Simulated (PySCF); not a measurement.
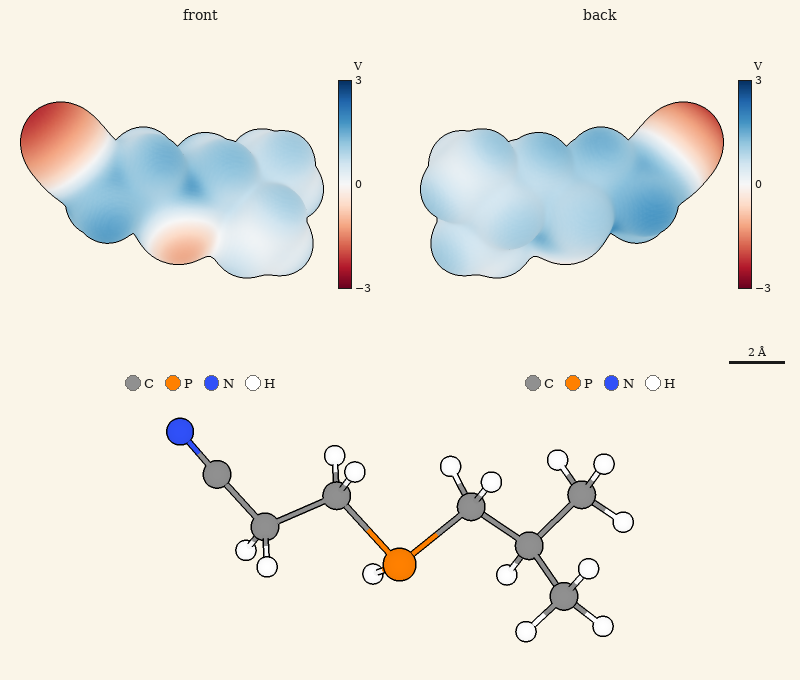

C7H14NP (SMILES CC(C)CPCCC#N). The electrostatic potential painted on the density surface at 0.004 e/bohr³, seen from the front and from behind; the colour scale runs from red (negative) to blue (positive). The bare structure is drawn below in the same view.

Geometry: GFN2-xTB.

Theory: PBE0/pcSseg-1, SCF density, gas phase, non-relativistic (PySCF).

```xyz
23

C    -2.3686    1.4712   -0.5417
C    -2.0247    0.0259   -0.1981
C    -3.0068   -0.5299    0.8312
C    -0.5947   -0.0780    0.3353
P     0.6756    0.3784   -0.9441
C     2.1813   -0.2056   -0.0055
C     3.4072   -0.2271   -0.9244
C     4.5804   -0.6225   -0.1892
N     5.4944   -0.9427    0.4183
H    -2.3440    2.0886    0.3540
H    -1.6487    1.8701   -1.2547
H    -3.3622    1.5358   -0.9793
H    -2.0985   -0.5767   -1.1117
H    -4.0259   -0.4574    0.4588
H    -2.7933   -1.5750    1.0458
H    -2.9398    0.0327    1.7604
H    -0.3960   -1.0944    0.6890
H    -0.4675    0.6060    1.1807
H     0.5369   -0.8033   -1.6935
H     2.0088   -1.1973    0.4223
H     2.3512    0.4943    0.8190
H     3.2532   -0.9317   -1.7479
H     3.5773    0.7656   -1.3520
```

> Which sites attract a positive test charge, and which a negative one?

A positive charge is drawn to the negative regions and a negative charge to the positive ones. The most negative region (about −2.1 V) lies over N9, the most positive (about +1.7 V) over P5, C7 and H22. N9 is a likely acceptor of a hydrogen bond.

> How polar is the molecule by this calculation?

Its dipole moment is 4.05 D.

Run time: the PBE0/pcSseg-1 NMR shielding run behind this (23 atoms in its input) took 1.7 min on one thread of Intel Xeon Platinum 8488C, with a peak memory of 1 GiB. The host was shared with other jobs.
